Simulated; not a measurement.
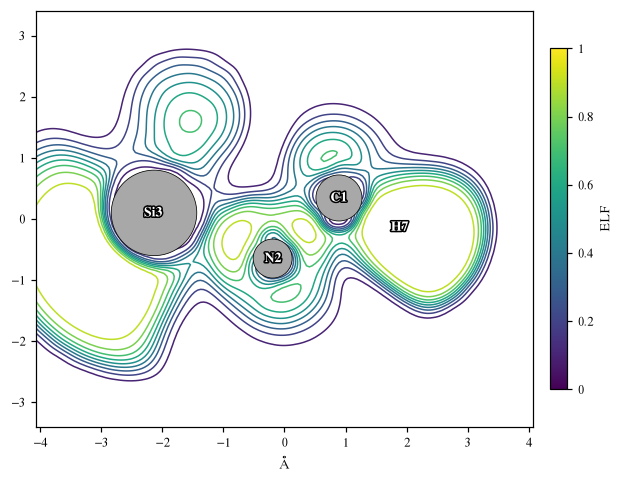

*CH₅BrFNSi. Electron localisation function on the plane of atoms N2, C1 and H7. Grey discs cover the atomic cores.*

Level of theory: RKS PBE0-D4/def2-SVP.

```yaml
atoms:
  - { symbol: C, position_ang: [-1.1870, 0.1060, -0.5238] }
  - { symbol: N, position_ang: [-0.1279, -0.8072, -0.0711] }
  - { symbol: Si, position_ang: [1.3356, 0.0065, 1.1634] }
  - { symbol: F, position_ang: [0.2443, 1.1334, 1.6997] }
  - { symbol: Br, position_ang: [2.1955, 1.1461, -0.7015] }
  - { symbol: H, position_ang: [-0.7156, 0.9269, -1.0795] }
  - { symbol: H, position_ang: [-1.9173, -0.4067, -1.1667] }
  - { symbol: H, position_ang: [-1.6869, 0.5316, 0.3537] }
  - { symbol: H, position_ang: [0.3900, -1.1813, -0.8706] }
  - { symbol: H, position_ang: [-0.5270, -1.6108, 0.4193] }
```

Question: Read the bonding off the picture.

Answer:
- Atoms in the plane: C, N, Si and H.
- C–N (1.47 Å): the ELF peaks at about 0.95 between the atoms; a shared electron pair.
- C–H (1.10 Å): the ELF climbs to about 1 towards the hydrogen, as it does in any bond to H; an ordinary covalent bond to hydrogen.
- The ELF also peaks beside Si3, away from the bonds: lone-pair regions.

The PBE0-D4/def2-SVP relaxation behind this (10 atoms in its input) needed 16 s of wall time on 2 threads of AMD EPYC 9R45 (Zen 5), with a peak memory of 0.32 GiB. Command: `dft run input.yaml --threads 2 --pin off --max-ram 3072MiB --backend cpu --events-out ev --progress --plain --runs-dir out`. The host was shared, and the program was a development build.
